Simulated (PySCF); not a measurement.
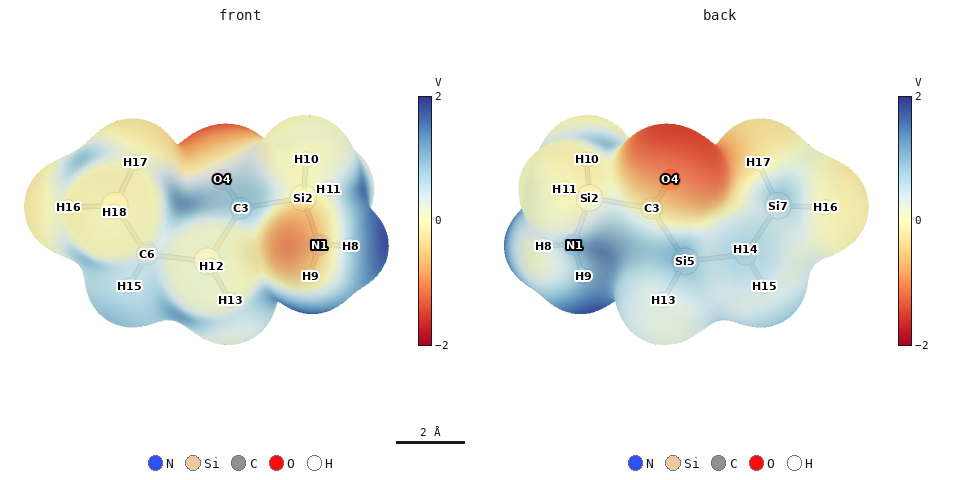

The picture shows: C2H11NOSi3 (SMILES N[SiH2]C(=O)[SiH2]C[SiH3]). The molecular electrostatic potential painted on the density surface at 0.002 e/bohr³, seen from the front and from behind; red is negative and blue positive.

Geometry: GFN2-xTB.

Theory: B3LYP/def2-SVPD, SCF density, gas phase in PySCF 2.14.0.

```xyz
18

N    -3.0577    0.7142   -1.0683
Si   -2.5314    0.5119    0.5566
C    -0.7307   -0.1571    0.4243
O    -0.1366   -0.3885    1.4636
Si    0.1862   -0.4638   -1.2475
C     1.9581   -1.0057   -0.8714
Si    3.0304    0.2961    0.0136
H    -3.9609    1.1233   -1.2439
H    -2.8603    0.0065   -1.7565
H    -2.5188    1.8450    1.1535
H    -3.2899   -0.4250    1.3968
H     0.1231    0.7748   -2.0264
H    -0.5691   -1.5142   -1.9548
H     1.9236   -1.8969   -0.2440
H     2.4450   -1.3033   -1.8004
H     4.3972   -0.2277    0.1319
H     2.5051    0.6035    1.3380
H     3.0779    1.5133   -0.8062
```

> Which sites attract a positive test charge, and which a negative one?

A positive charge is drawn to the negative regions and a negative charge to the positive ones. The most negative region (about −1.5 V) lies over O4, the most positive (about +1.8 V) over H8 and H9. O4 is a likely acceptor of a hydrogen bond.

Timing: the TDDFT B3LYP/def2-SVPD run behind this (18 atoms in its input) took 63 s of wall time on one thread of Arm Neoverse V2, with a peak memory of 0.95 GiB. The host was shared with other jobs, which can slow a run.
